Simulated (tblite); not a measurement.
# Property calculation, with input and output: CH7AlSSi

System: CH7AlSSi, SMILES [CH3][Al]([SiH3])[SH].
Method: GFN2-xTB, U-SCC, GBe solvent (tblite 0.8.0).

The geometry was optimised with GFN2-xTB.

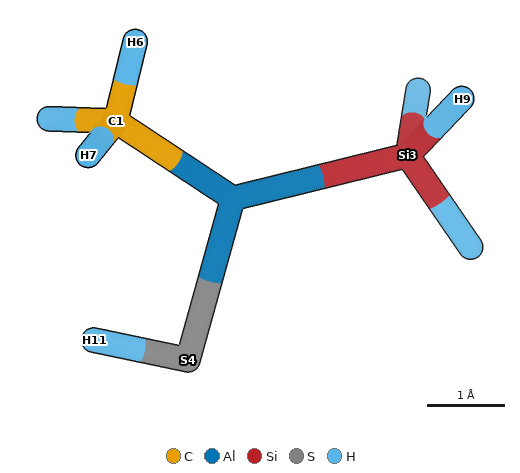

Figure 1. The structure as given in the input (stick view, seen at a tilt; atoms are numbered from 1 in the order of the input). Sticks mark near contacts. Bond lengths as drawn: Al–C 1.99 Å, Al–S 2.23 Å, Al–Si 2.42 Å, C–H 1.09 to 1.10 Å, H–S 1.33 Å and H–Si 1.48 Å.

Input file (xtb_job.py)
```python
import json
import numpy as np
from tblite.interface import Calculator
from tblite.interface import symbols_to_numbers

symbols = list(map(str, np.loadtxt("molecule.xyz", skiprows=2, usecols=0, dtype=str, ndmin=1)))
numbers = np.array(symbols_to_numbers(symbols))
positions = np.loadtxt("molecule.xyz", skiprows=2, usecols=(1, 2, 3), ndmin=2) / 0.52917721

def run(charge, uhf):
    tb = Calculator("GFN2-xTB", numbers, positions, charge=charge, uhf=uhf)
    tb.add("spin-polarization", 1.0)
    tb.add("gbe-solvation", 2.0, "p16")
    return tb.singlepoint()

states = [[0, 0], [0, 2], [0, 4]]  # charge, unpaired electrons
runs = [run(q, n) for q, n in states]
e = np.array([x.get('energy') for x in runs])
for (q, n), x in zip(states, e):
    print(f"charge {q:+d}, {n} unpaired: E = {x:.8f} Eh, relative {(x - e[0]) * 2625.4996:.4f} kJ/mol")
out = {k: np.asarray(runs[0].get(k)).tolist() for k in ("energy", "gradient", "charges", "dipole", "orbital-energies", "orbital-occupations")}
out.update(symbols=symbols, positions=(positions * 0.529177210903).tolist(), state_energies=e.tolist(), state_charges=[x.get("charges").tolist() for x in runs])
json.dump(out, open("results.json", "w"))
```

File molecule.xyz
```
11

C      0.024231    -0.235150    -0.050547
Al     1.956006     0.232697    -0.221080
Si     3.243144     2.258878     0.111534
S      3.142979    -1.545499    -0.867672
H     -0.405823    -0.590103    -0.997771
H     -0.588439     0.613521     0.270907
H     -0.148337    -1.040264     0.677539
H      4.700057     1.999144     0.152105
H      2.925763     2.960252     1.375171
H      3.054054     3.280270    -0.942129
H      2.028387    -2.266047    -0.927443
```

Launch command:
```bash
python xtb_job.py
```

Log
```
------------------------------------------------------------
  cycle        total energy    energy error   density error
------------------------------------------------------------
      1     -11.58986423637  -1.1696536E+01   3.1659414E-01
      2     -11.70663825015  -1.1677401E-01   2.7351823E-01
      3     -11.75021549723  -4.3577247E-02   1.5242809E-01
      4     -11.75279049924  -2.5750020E-03   3.7202712E-02
      5     -11.75775803984  -4.9675406E-03   1.8436516E-02
      6     -11.75827052544  -5.1248560E-04   1.3041687E-02
      7     -11.75832486851  -5.4343066E-05   3.4184542E-03
      8     -11.75831324006   1.1628446E-05   2.5700371E-03
      9     -11.75834135721  -2.8117154E-05   1.1952935E-03
     10     -11.75834295710  -1.5998897E-06   4.0238168E-04
     11     -11.75834292411   3.2990020E-08   1.5699754E-04
     12     -11.75834301564  -9.1527253E-08   4.5892687E-05
     13     -11.75834301776  -2.1214905E-09   1.0855124E-05
------------------------------------------------------------

 total:                                   0.011 sec
------------------------------------------------------------
  cycle        total energy    energy error   density error
------------------------------------------------------------
      1     -11.43091193515  -1.1537584E+01   3.4294140E-01
      2     -11.53396795334  -1.0305602E-01   2.3356786E-01
      3     -11.55071124966  -1.6743296E-02   2.2897091E-01
      4     -11.62166797803  -7.0956728E-02   1.1997311E-01
      5     -11.62112796067   5.4001736E-04   1.2691978E-01
      6     -11.63183587136  -1.0707911E-02   8.7326872E-02
      7     -11.63294138396  -1.1055126E-03   6.3138739E-02
      8     -11.63455934287  -1.6179589E-03   5.8360327E-02
      9     -11.63631816100  -1.7588181E-03   4.5088841E-02
     10     -11.63699179288  -6.7363188E-04   1.2533075E-02
     11     -11.63667985102   3.1194186E-04   1.9422384E-02
     12     -11.63707835454  -3.9850351E-04   4.1172150E-03
     13     -11.63703603946   4.2315075E-05   8.9466614E-03
     14     -11.63709315695  -5.7117490E-05   3.2943599E-03
     15     -11.63709728649  -4.1295363E-06   1.8213811E-03
     16     -11.63709851584  -1.2293492E-06   1.0158999E-03
     17     -11.63709884572  -3.2988758E-07   6.7635823E-04
     18     -11.63709887245  -2.6723674E-08   4.5491960E-04
     19     -11.63709905510  -1.8265344E-07   9.6486583E-05
     20     -11.63709905664  -1.5412276E-09   5.6541289E-05
     21     -11.63709905650   1.4008172E-10   4.1906584E-05
     22     -11.63709905706  -5.5362825E-10   1.6378468E-05
------------------------------------------------------------

 total:                                   0.019 sec
------------------------------------------------------------
  cycle        total energy    energy error   density error
------------------------------------------------------------
      1     -11.17723531268  -1.1283907E+01   5.7157852E-01
      2     -10.60054147900   5.7669383E-01   4.1459445E-01
      3     -11.08894752524  -4.8840605E-01   4.9328852E-01
      4     -11.24559020145  -1.5664268E-01   3.5047257E-01
      5     -11.45667612226  -2.1108592E-01   2.3130403E-01
      6     -11.45607781306   5.9830920E-04   2.3181087E-01
      7     -11.45997882475  -3.9010117E-03   2.2756081E-01
      8     -11.46470626958  -4.7274448E-03   2.1479957E-01
      9     -11.32106053279   1.4364574E-01   1.9706531E-01
     10     -11.36572852688  -4.4667994E-02   1.6893569E-01
     11     -11.36786376638  -2.1352395E-03   1.4785654E-01
     12     -11.47443404264  -1.0657028E-01   9.4023453E-02
     13     -11.47643141103  -1.9973684E-03   8.3358226E-02
     14     -11.47561471471   8.1669632E-04   7.1660596E-02
     15     -11.47674172931  -1.1270146E-03   6.1532527E-02
     16     -11.47811621050  -1.3744812E-03   3.3880481E-02
     17     -11.47897338286  -8.5717236E-04   2.1565473E-02
     18     -11.47935434407  -3.8096121E-04   1.6127143E-02
     19     -11.47962663365  -2.7228958E-04   2.8369286E-03
     20     -11.47947947232   1.4716133E-04   4.8712189E-03
     21     -11.47960454334  -1.2507102E-04   2.2442205E-03
     22     -11.47960632988  -1.7865439E-06   2.1360553E-03
     23     -11.47962622442  -1.9894535E-05   1.1319507E-03
     24     -11.47963280415  -6.5797297E-06   5.1911462E-04
     25     -11.47963228575   5.1839827E-07   4.2680330E-04
     26     -11.47963299245  -7.0670280E-07   1.8338567E-04
     27     -11.47963321053  -2.1808151E-07   6.2166799E-05
     28     -11.47963318772   2.2813483E-08   6.0380525E-05
     29     -11.47963321362  -2.5899466E-08   9.7300301E-06
------------------------------------------------------------

 total:                                   0.023 sec
charge +0, 0 unpaired: E = -11.75834302 Eh, relative 0.0000 kJ/mol
charge +0, 2 unpaired: E = -11.63709906 Eh, relative 318.3260 kJ/mol
charge +0, 4 unpaired: E = -11.47963321 Eh, relative 731.7525 kJ/mol
```

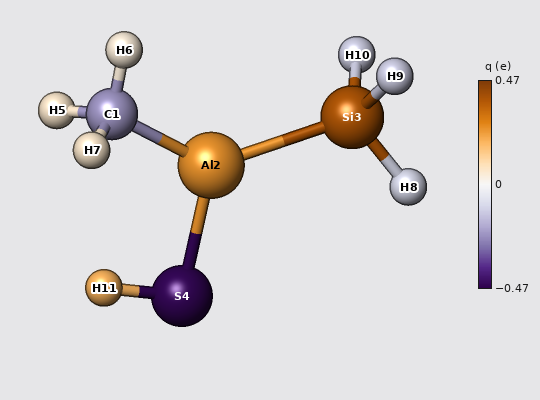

Figure 2. Mulliken charges, as the colour of each atom (ball-and-stick view, seen at a tilt; atoms are numbered from 1 in the order of the input). By element: C −0.22, Al +0.25, Si +0.38, S −0.45 and H −0.12 to +0.19 e.

Summary

- outcome: converged
- total energy: −11.758343 hartree
- basis functions: 38
- largest force: 0.004 eV/Å
- HOMO: −9.74 eV
- LUMO: −6.20 eV
- dipole moment: 3.46 D
- hardware: 1 thread of Intel Xeon (Sapphire Rapids), 64 GiB of memory available, shared host
- peak memory: 0.11 GiB

Cost: the tblite run behind this (11 atoms in its input) took 0.2 s of wall time on one thread of Intel Xeon Platinum 8488C (Sapphire Rapids). The machine was shared, so the time is rough.
